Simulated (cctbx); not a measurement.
# Bonding in the diffraction of ZnPt₃

ZnPt₃, cubic, space group Pm3̄m (No. 221), with a = 3.930 Å. Static structure factors of the conventional cell, from a PBE density from GPAW (a 450 eV cutoff and 6 × 6 × 6 k-points), are set against those of free spherical atoms at the same places. The geometry is the one relaxed with PBE. The right panel gives the relative changes of the structure factors for X-rays and for electrons, without the weakest reflections.

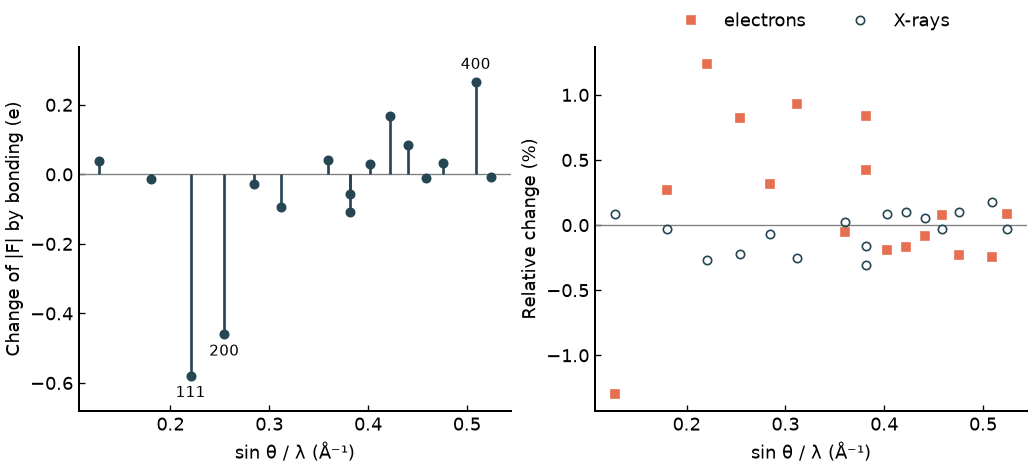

Among the reflections shown the largest change is on 111: |F| goes from 217.26 to 216.68 e, a change of −0.3 %. Electrons feel the nuclei and the electrons together, and at low angles the two nearly cancel, so the same change of density weighs more: for electrons the structure factor of 100 changes by −1.3 %, for X-rays by 0.1 %.

The run says nothing on whether this crystal structure is the stable one.

Unless a measurement is named, the values are calculated.

Measured cost of this study's runs, whether or not they are used above (ZnPt3), on shared hosts:

| program | run | level | atoms | k-mesh | cutoff | hardware | wall time |
| --- | --- | --- | --- | --- | --- | --- | --- |
| GPAW | SCF and density | PBE | 4 | 6×6×6 | 450 eV | 4 MPI ranks of Arm Neoverse N1 | 17 s |
| cctbx | structure factors | – | – | – | – | 1 thread of Arm Neoverse N1 | 0.47 s |

Each time is that of one step. Some steps read the files of earlier runs, which need not all be listed here.
